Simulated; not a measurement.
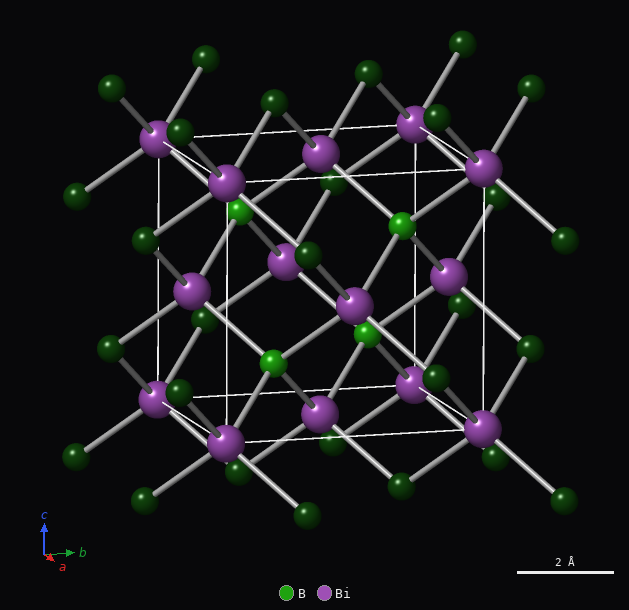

Ball-and-stick drawing of the structure, looking slightly off an axis. The lines enclose the drawn cell (a repeat of the simulation cell); boundary atoms appear with their images. Bonds that leave the box are completed with the atoms at their other ends, in fainter colours.

BiB, a = 5.527 Å, b = 5.527 Å, c = 5.527 Å, α = 89.24°, β = 89.24°, γ = 89.24°. Strictly the space group is R3m (No. 160, within 0.01 Å). It is a distorted form of a face-centred cubic structure, space group F-43m (No. 216) within 0.25 Å: zinc blende (sphalerite type). It derives from a structure type filled with these elements by a generator (whether the compound takes this form wasn't checked). The cell was then strained or its atoms displaced on purpose. It was run through an electronic-structure code as a DFT input.

This one geometry was computed with an electronic-structure code (DFT, plane waves, PAW) at three levels of theory: PBE, r2SCAN and HSE06. It was relaxed with r2SCAN and then strained.

**Which level gives the highest pressure at this volume, and what does that say about its equilibrium volume?**

Highest: PBE (-0.2 GPa), which points to the largest equilibrium volume. Lowest, with the smallest volume: HSE06 (-3.2 GPa). Levels within 0.5 GPa of each other can't be told apart.

**How does the band gap change with the level of theory?**

PBE: a gap of 0.08 eV, direct; r2SCAN: a gap of 0.17 eV, direct; HSE06: a gap of 0.67 eV, direct.

**Collect the results in a table.**

| level | cutoff (eV) | k-mesh of the run's cell | gap (eV) | pressure (GPa) |
| --- | --- | --- | --- | --- |
| PBE | 420 | 8×8×8 | 0.08 | -0.2 |
| r2SCAN | 500 | 8×8×8 | 0.17 | -1.5 |
| HSE06 | 420 | 6×6×6 | 0.67 | -3.2 |

Gaps are taken on the k-mesh, the band path or extra points of each run.

Wall-clock times with 2 atoms in the input: PBE single point, 5.1 s; r2SCAN single point, 8.2 s; HSE06 single point, 3 min. They ran on 4 threads of Intel Xeon at 2.5 GHz (Skylake/Cascade Lake). Launch command: `dft run input.yaml --threads 4 --pin off --max-ram 4608MiB --backend cpu --events-out ev --progress --plain --runs-dir out`. Each time covers all that its run computed. The hosts were shared, and the program was a development build.
